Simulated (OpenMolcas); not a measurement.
# A workflow on PH2 (SMILES [PH2])

We compute a series of 9 runs (ROHF/3-21G, CASSCF(7,6)/3-21G, CASPT2(7,6)/3-21G, CASPT2[IPEA 0](7,6)/3-21G, SC-NEVPT2(7,6)/3-21G, PC-NEVPT2(7,6)/3-21G, MC-PDFT[tPBE](7,6)/3-21G, MRCI(7,6)/3-21G, and more) of PH2. 

The results are computed with OpenMolcas 26.06.

## (1) Starting point

PH2 has 3 atoms, charge 0, and is taken as a doublet. SMILES: `[PH2]`. The P1–H2 distance was set to 2.492 Å, away from the relaxed value. At this shape a bond of the SMILES string is far longer than usual.

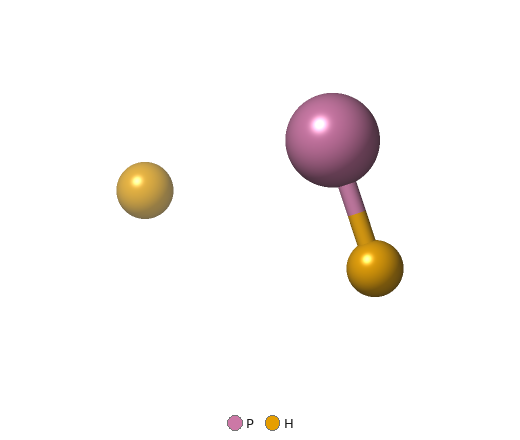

Viewed from a chosen angle; phosphorus pink, hydrogen amber.

## (2) A single-point energy at ROHF/3-21G (run 1)

The input, step1.inp:

```
* H2P Hartree-Fock
>>> EXPORT MOLCAS_PRINT=2
&GATEWAY
BasLib=$CurrDir
Coord
3
bohr
P      1.57613552    -2.51341133     0.60340089
H      0.21663820     1.98702812     0.33400909
H     -0.62747411    -3.33119032    -0.70651947
Basis=3-21G
Group=NoSym
&SEWARD
&SCF
UHF
Spin=2
PrOrbitals=1 1
&RASSCF
FileOrb=$Project.UnaOrb
Spin=2
Nactel=1 0 0
Inactive=8
Ras2=1
OutOrbitals=Canonical
OrbListing=Nothing
```

The basis set 3-21G is read from a file made from the Basis Set Exchange's data (not shown).

Command:

```console
export MOLCAS_MEM=1860
pymolcas step1.inp > step1.log
```

Output:

```text
--- Start Module: gateway ---
[...]
--- Stop Module: gateway /rc=_RC_ALL_IS_WELL_ ---
[...]
      Basis functions           17
[...]
--- Start Module: scf ---
[...]
       Convergence after  24 Iterations
[...]
::    Total SCF energy                               -340.0324100774
[...]
      Total spin, S                                     0.8394127593
[...]
--- Stop Module: scf /rc=_RC_ALL_IS_WELL_ ---
--- Start Module: rasscf ---
[...]
      Number of active orbitals                  1
[...]
      Spin quantum number                      0.5
[...]
      Active orbitals                            1
[...]
      Number of CSFs                             1
[...]
      Number of root(s) required                 1
[...]
      Convergence after 12 iterations
[...]
      printout of CI-coefficients larger than  0.05 for root  1
      energy=    -339.998182
      conf/sym  1     Coeff  Weight
             1  u   1.00000 1.00000
      Natural orbitals and occupation numbers for root  1
      sym 1:   1.000000
      ************************************************************************************************************************
      *                                                    Final results                                                     *
[...]
::    RASSCF root number  1 Total energy:   -339.99818204
[...]
      Total electronic charge=   17.000000
      Total            charge=   -0.000000
[...]
      Dipole Moment (debye):
      Origin of the operator (angstrom)=    0.7765   -1.2705    0.2938
                   X= -4.9796E-01               Y= -9.8520E-01               Z= -3.8217E-01           Total=  1.1682E+00
      Quadrupole Moment (debye*angstrom):
[...]
--- Stop Module: rasscf /rc=_RC_ALL_IS_WELL_ ---
[...]
```

It took 2.6 s on 1 thread of Arm Neoverse V1, shared host; peak memory 0.37 GiB.

## (3) A single-point energy at CASSCF(7,6)/3-21G (run 2)

The input, step2.input:

```
* H2P CASSCF
>>> EXPORT MOLCAS_PRINT=2
&GATEWAY
BASLIB=$CurrDir
COORD
3
bohr
P      1.57613552    -2.51341133     0.60340089
H      0.21663820     1.98702812     0.33400909
H     -0.62747411    -3.33119032    -0.70651947
BASIS=3-21G
GROUP=NoSym
&SEWARD
&RASSCF
FILEORB=$CurrDir/step1.RasOrb
SPIN=2
NACTEL=7 0 0
INACTIVE=5
RAS2=6
ORBLISTING=Nothing
ORBAPPEAR=Compact
```

The basis set 3-21G is read from a file made from the Basis Set Exchange's data (not shown).

Command:

```console
export MOLCAS_MEM=1860
pymolcas step2.input > step2.log
```

Output:

```text
--- Start Module: gateway ---
[...]
--- Stop Module: gateway /rc=_RC_ALL_IS_WELL_ ---
--- Start Module: seward ---
[...]
      Basis functions           17
--- Stop Module: seward /rc=_RC_ALL_IS_WELL_ ---
--- Start Module: rasscf ---
[...]
      Number of active orbitals                  6
[...]
      Spin quantum number                      0.5
[...]
      Active orbitals                            6
[...]
      Number of CSFs                           210
[...]
      Number of root(s) required                 1
[...]
      Convergence after 10 iterations
[...]
      printout of CI-coefficients larger than  0.05 for root  1
      energy=    -340.088972
      conf/sym  111111     Coeff  Weight
             1  222u00  -0.87830 0.77141
             5  22udu0   0.20670 0.04272
             6  22uud0   0.11895 0.01415
            32  220u20  -0.38864 0.15104
            61  202u02  -0.10864 0.01180
      Natural orbitals and occupation numbers for root  1
      sym 1:   1.995702   1.967359   1.632309   1.000000   0.368992   0.035638
      ************************************************************************************************************************
      *                                                    Final results                                                     *
[...]
::    RASSCF root number  1 Total energy:   -340.08897195
[...]
      Total electronic charge=   17.000000
      Total            charge=   -0.000000
[...]
      Dipole Moment (debye):
      Origin of the operator (angstrom)=    0.7765   -1.2705    0.2938
                   X= -6.8370E-01               Y= -3.7532E-01               Z= -4.1951E-01           Total=  8.8560E-01
      Quadrupole Moment (debye*angstrom):
[...]
--- Stop Module: rasscf /rc=_RC_ALL_IS_WELL_ ---
[...]
```

Run time: 2 s. Hardware: 1 thread of Arm Neoverse V1, shared host; peak memory 0.37 GiB.

Runs 3 to 7 aren't shown in full; the table further down has their settings and results.

## (4) A single-point energy at MRCI(7,6)/3-21G (run 8)

The input, step8.input:

```
&GATEWAY
  BASLIB=$CurrDir
  COORD
  3
  bohr
  P      1.57613552    -2.51341133     0.60340089
  H      0.21663820     1.98702812     0.33400909
  H     -0.62747411    -3.33119032    -0.70651947
  BASIS=3-21G
  GROUP=NoSym

&SEWARD

&RASSCF
  FILEORB=$CurrDir/step2.RasOrb
  SPIN=2
  NACTEL=7 0 0
  INACTIVE=5
  RAS2=6
  ORBLISTING=Nothing
  ORBAPPEAR=Compact

&MOTRA
  LUMORB
  FROZEN=5

&GUGA
  ELECTRONS=7
  SPIN=2
  INACTIVE=0
  ACTIVE=6
  CIALL=1

&MRCI
  SDCI
```

The basis set 3-21G is read from a file made from the Basis Set Exchange's data (not shown).

Command:

```console
export MOLCAS_MEM=1860
pymolcas step8.input > step8.log
```

Output:

```text
--- Start Module: gateway ---
[...]
--- Stop Module: gateway /rc=_RC_ALL_IS_WELL_ ---
[...]
      Basis functions           17
[...]
      Number of active orbitals                  6
[...]
      Spin quantum number                      0.5
[...]
      Active orbitals                            6
[...]
      Number of CSFs                           210
[...]
      Number of root(s) required                 1
[...]
      Convergence after  4 iterations
[...]
      printout of CI-coefficients larger than  0.05 for root  1
      energy=    -340.088972
      conf/sym  111111     Coeff  Weight
             1  222u00  -0.87830 0.77140
             5  22udu0   0.20670 0.04272
             6  22uud0   0.11895 0.01415
            32  220u20  -0.38864 0.15104
            61  202u02  -0.10865 0.01180
      Natural orbitals and occupation numbers for root  1
      sym 1:   1.995701   1.967357   1.632308   1.000000   0.368993   0.035640
      ************************************************************************************************************************
      *                                                    Final results                                                     *
[...]
::    RASSCF root number  1 Total energy:   -340.08897195
[...]
      Dipole Moment (debye):
      Origin of the operator (angstrom)=    0.7765   -1.2705    0.2938
                   X= -6.8378E-01               Y= -3.7526E-01               Z= -4.1955E-01           Total=  8.8567E-01
      Quadrupole Moment (debye*angstrom):
[...]
      *** WARNING: Default frozen orbitals is overwritten by user input.
      *** Default values:   5
[...]
--- Start Module: guga ---
[...]
--- Stop Module: guga /rc=_RC_ALL_IS_WELL_ ---
--- Start Module: mrci ---
[...]
       (But an ACPF correction will be computed)
       USE THE DEFAULT ACPF G-VALUE GFAC=  0.28571428571428570
[...]
                      CI ENERGY:  -340.11348618
[...]
                ACPF CORRECTION:    -0.00025319
[...]
      Total electronic charge=   17.000000
      Total            charge=    0.000000
[...]
     ACPF CORRECTION:     -0.00025319
[...]
  CI State   1     Total energy:   -340.11348618     QDav:     -0.00035594     QACPF:     -0.00025319
[...]
--- Stop Module: mrci /rc=_RC_ALL_IS_WELL_ ---
[...]
```

It took 2.3 s on 1 thread of Arm Neoverse V1, shared host; peak memory 0.37 GiB.

## (5) A single-point energy at MRACPF(7,6)/3-21G (run 9)

The input, step9.input:

```
>>> EXPORT MOLCAS_PRINT=2
&GATEWAY
BasLib = $CurrDir
Coord
3
bohr
P      1.57613552    -2.51341133     0.60340089
H      0.21663820     1.98702812     0.33400909
H     -0.62747411    -3.33119032    -0.70651947
Basis = 3-21G
Group = NoSym
&SEWARD
&RASSCF
FileOrb = $CurrDir/step2.RasOrb
Spin = 2
Nactel = 7 0 0
Inactive = 5
Ras2 = 6
OrbListing = Nothing
OrbAppear = Compact
&MOTRA
LumOrb
Frozen = 5
&GUGA
Electrons = 7
Spin = 2
Inactive = 0
Active = 6
CIAll = 1
&MRCI
ACPF
```

The basis set 3-21G is read from a file made from the Basis Set Exchange's data (not shown).

Command:

```console
export MOLCAS_MEM=1860
pymolcas step9.input > step9.log
```

Output:

```text
--- Start Module: gateway ---
[...]
--- Stop Module: gateway /rc=_RC_ALL_IS_WELL_ ---
[...]
      Basis functions           17
[...]
      Number of active orbitals                  6
[...]
      Spin quantum number                      0.5
[...]
      Active orbitals                            6
[...]
      Number of CSFs                           210
[...]
      Number of root(s) required                 1
[...]
      Convergence after  4 iterations
[...]
      printout of CI-coefficients larger than  0.05 for root  1
      energy=    -340.088972
      conf/sym  111111     Coeff  Weight
             1  222u00  -0.87830 0.77140
             5  22udu0   0.20670 0.04272
             6  22uud0   0.11895 0.01415
            32  220u20  -0.38864 0.15104
            61  202u02  -0.10865 0.01180
      Natural orbitals and occupation numbers for root  1
      sym 1:   1.995701   1.967357   1.632308   1.000000   0.368993   0.035640
      ************************************************************************************************************************
      *                                                    Final results                                                     *
[...]
::    RASSCF root number  1 Total energy:   -340.08897195
[...]
      Dipole Moment (debye):
      Origin of the operator (angstrom)=    0.7765   -1.2705    0.2938
                   X= -6.8378E-01               Y= -3.7526E-01               Z= -4.1955E-01           Total=  8.8567E-01
      Quadrupole Moment (debye*angstrom):
[...]
      *** WARNING: Default frozen orbitals is overwritten by user input.
      *** Default values:   5
[...]
--- Start Module: guga ---
[...]
--- Stop Module: guga /rc=_RC_ALL_IS_WELL_ ---
--- Start Module: mrci ---
[...]
       USE THE DEFAULT ACPF G-VALUE GFAC=  0.28571428571428570
[...]
    MR ACPF CALCULATION.
[...]
            REFERENCE CI ENERGY:  -340.08897195
[...]
        ACPF CORRELATION ENERGY:    -0.02477025
                    ACPF ENERGY:  -340.11374221
[...]
      Total electronic charge=   17.000000
      Total            charge=    0.000000
[...]
  ACPF State   1     Total energy:   -340.11374221
[...]
--- Stop Module: mrci /rc=_RC_ALL_IS_WELL_ ---
[...]
```

Wall time 2.2 s (1 thread of Arm Neoverse V1, shared host); peak memory 0.37 GiB.

## (6) All runs side by side

| run | level | active rule | inactive | energy (Eh) | dipole moment (D) of the reference | wall time |
| --- | --- | --- | --- | --- | --- | --- |
| 1 | ROHF/3-21G | – | – | -339.998182 | 1.17 | 2.6 s |
| 2 | CASSCF(7,6)/3-21G | full valence | 5 | -340.088972 | 0.89 | 2 s |
| 3 | CASPT2(7,6)/3-21G | full valence | 5 | -340.108704 | 0.89 | 1.9 s |
| 4 | CASPT2[IPEA 0](7,6)/3-21G | full valence | 5 | -340.109624 | 0.89 | 1.9 s |
| 5 | SC-NEVPT2(7,6)/3-21G | full valence | 5 | -340.106920 | 0.89 | 2 s |
| 6 | PC-NEVPT2(7,6)/3-21G | full valence | 5 | -340.107206 | 0.89 | 1.9 s |
| 7 | MC-PDFT[tPBE](7,6)/3-21G | full valence | 5 | -340.480264 | 0.89 | 2.1 s |
| 8 | MRCI(7,6)/3-21G | full valence | 5 | -340.113486 | 0.89 | 2.3 s |
| 9 | MRACPF(7,6)/3-21G | full valence | 5 | -340.113742 | 0.89 | 2.2 s |

## (7) Outcome

```
                                                quantity          value
                  run 9, MRACPF(7,6)/3-21G: total energy  -340.11374 Eh
run 9, MRACPF(7,6)/3-21G: dipole moment (CASSCF density)         0.89 D
```

Below the ROHF energy at the same shape and in the same basis (3-21G): CASSCF(7,6) -90.8 mEh; CASPT2(7,6) -110.5 mEh; CASPT2[IPEA 0](7,6) -111.4 mEh; SC-NEVPT2(7,6) -108.7 mEh; PC-NEVPT2(7,6) -109.0 mEh; MRCI(7,6) -115.3 mEh. Active-space methods hold only the correlation inside their space unless a perturbation or CI step follows. All runs together took 19 s, the longest 2.6 s.
